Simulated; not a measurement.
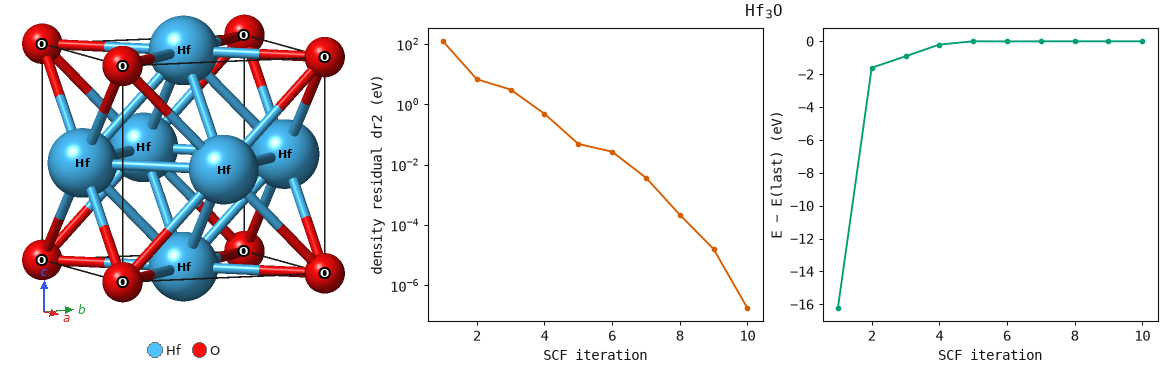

Beside the plot: the structure in its conventional cell.

The plot shows the SCF iterations of a calculation: density residual dr2, Harris–Foulkes energy less its last value.

Hf$_{3}$O (4 atoms in the cell), run with an electronic-structure code.

```
crystal:
  lattice:
    - [4.2170534946, 0.0, 0.0]
    - [0.0, 4.2170534946, 0.0]
    - [0.0, 0.0, 4.2170534946]
  atoms:
    - { symbol: Hf, position: [0.0, 0.5, 0.5] }
    - { symbol: Hf, position: [0.5, 0.0, 0.5] }
    - { symbol: Hf, position: [0.5, 0.5, 0.0] }
    - { symbol: O, position: [0.0, 0.0, 0.0] }
basis:
  ecutwfc: 420
kpoints:
  mp_grid: { grid: [12, 12, 12] }
hamiltonian:
  xc: pbe
  pseudopotentials: { kind: paw_fr }
scf:
  occupations: { method: gaussian, width: 0.1 }
output:
  forces: true
  eigenvalues: true
  stress: true
magnetization:
  noncollinear: true
  spin_orbit: true
```

Command:
```bash
dft run input.yaml --threads 1 --pin off --max-ram 2560MiB --backend cpu --events-out ev --progress --plain --runs-dir out
```

**Did the calculation converge?**

It was still iterating, at step 10, when the time limit ended it. The residual is still falling at the last step (down to 1.8 × 10⁻⁷).

Run time: the run behind this (4 atoms in its input) was stopped at its time limit after 88 s of wall time on one thread of Intel Xeon Platinum 8375C (Ice Lake), with a peak memory of 1.1 GiB. The host was shared with other jobs. The program was a development build.
